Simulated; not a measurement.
# Band structure of 1T-SbTeI, 1 layers

1T-SbTeI, 1 layers, with a = 4.190 Å in the plane. The plot shows bands computed with PBE and spin–orbit coupling (a plane-wave cutoff of 420 eV and 12 × 12 × 1 k-points). Zero is the top of the valence band.

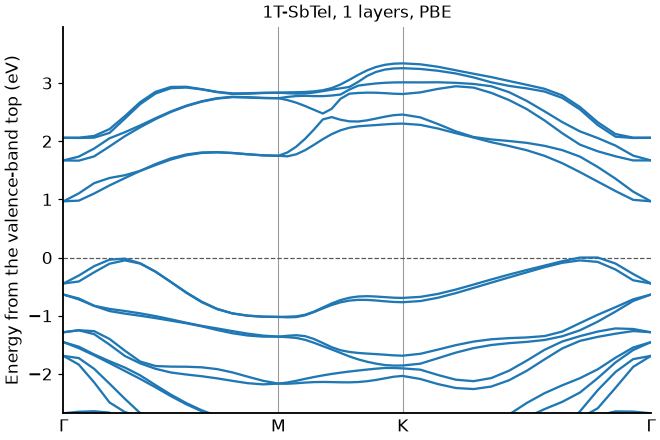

## Read from the plot

1. Where on the path does the valence band peak?
2. Where does the lowest empty state lie?
3. Is the gap on this path direct, and how large is it?

## Answers

1. Between Γ and K (about 21 % of the way from Γ).
2. At Γ.
3. Indirect, 0.97 eV; the smallest vertical gap is 1.25 eV.

Gaps from PBE tend to fall short of measured ones, often by a third or more.

Run time: 1.9 min on 2 threads of Intel Xeon Platinum 8488C (Sapphire Rapids), shared host (SCF and bands, PBE, spin-orbit, SbTeI, 3 atoms, k-mesh 12×12×1, cutoff 420 eV).
